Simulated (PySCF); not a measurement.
# C5H14OSi2 (SMILES C[SiH2]C[C@H]([SiH3])C(C)=O): what the fields show

```tsv
atom	x (Å)	y (Å)	z (Å)
C	3.5471	-0.5419	-0.0343
Si	1.7845	-0.4982	-0.7290
C	0.6913	0.5704	0.4077
C	-0.7744	0.5424	-0.0248
Si	-1.7948	1.7736	1.0410
C	-1.3862	-0.8015	0.1836
C	-2.4662	-1.1752	-0.8049
O	-1.0618	-1.5366	1.0888
H	3.5755	-1.0312	0.9346
H	3.9549	0.4572	0.0882
H	4.2096	-1.0881	-0.6977
H	1.2433	-1.8543	-0.8537
H	1.7827	0.1246	-2.0654
H	1.0514	1.6012	0.4168
H	0.7555	0.2045	1.4328
H	-0.8652	0.8268	-1.0756
H	-1.2118	3.0997	0.8297
H	-1.7040	1.3871	2.4442
H	-3.1890	1.7685	0.5911
H	-1.9889	-1.4524	-1.7442
H	-3.0368	-2.0247	-0.4377
H	-3.1271	-0.3325	-0.9919
```

Geometry: GFN2-xTB.

Level of theory: PBE0/pcSseg-1, SCF density, gas phase, non-relativistic (PySCF).

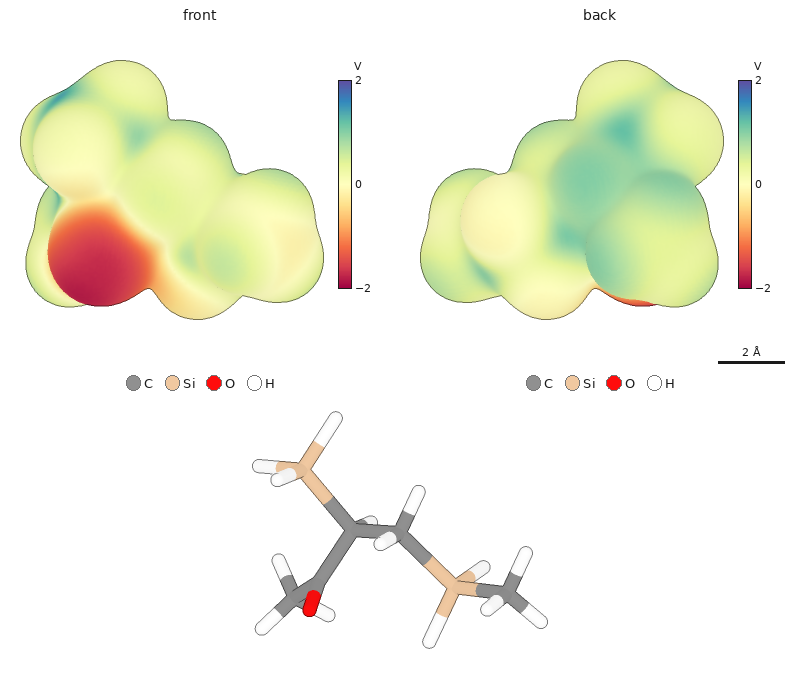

Figure 1. The electrostatic potential painted on the density surface at 0.002 e/bohr³, seen from the front and from behind; the colour scale runs from red (negative) to blue (positive). The bare structure is drawn below in the same view.

> Describe the electrostatic potential map.

The most negative region (about −1.8 V) lies over O8, the most positive (about +1.2 V) over Si5. O8 is a likely acceptor of a hydrogen bond.

> How polar is the molecule by this calculation?

Its dipole moment is 2.33 D.

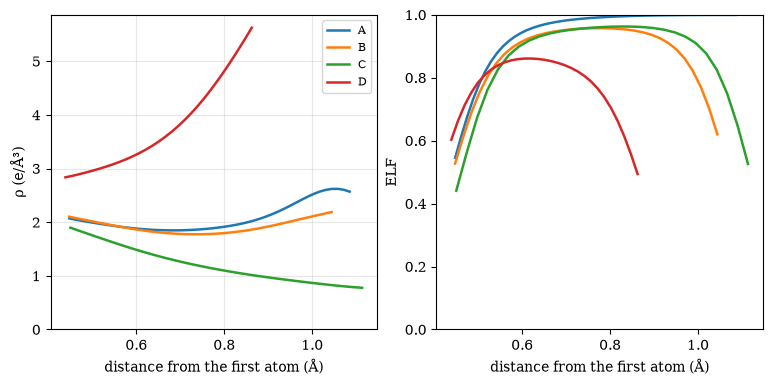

Figure 2. Electron density and ELF along straight lines between neighbouring atoms. The curves leave out the atomic cores.

> Which curve belongs to which contact (C–C, C–H, C–O and C–Si)? The first atom named is at distance zero.

Curve A: C–H (1.09 Å): ρ is about 1.9 e/Å³ halfway; the ELF climbs to about 1 towards the hydrogen, as it does in any bond to H (a covalent bond by its length). Curve B: C–C (1.49 Å): ρ at the midpoint is about 1.8 e/Å³; the ELF peaks at about 0.95 between the atoms: localised, covalent bonding. Curve C: C–Si (1.90 Å): the density is about 0.92 e/Å³ at the midpoint; the ELF peaks at about 0.95 between the atoms (localised, covalent bonding). Curve D: C–O (1.21 Å): ρ at the midpoint is about 3.3 e/Å³; the ELF peaks at about 0.85 between the atoms (a multiple bond).

The PBE0/pcSseg-1 NMR shielding run behind this (22 atoms in its input) took 1.9 min (wall time) on one thread of Arm Neoverse N1, with a peak memory of 1 GiB. The host was shared with other jobs.
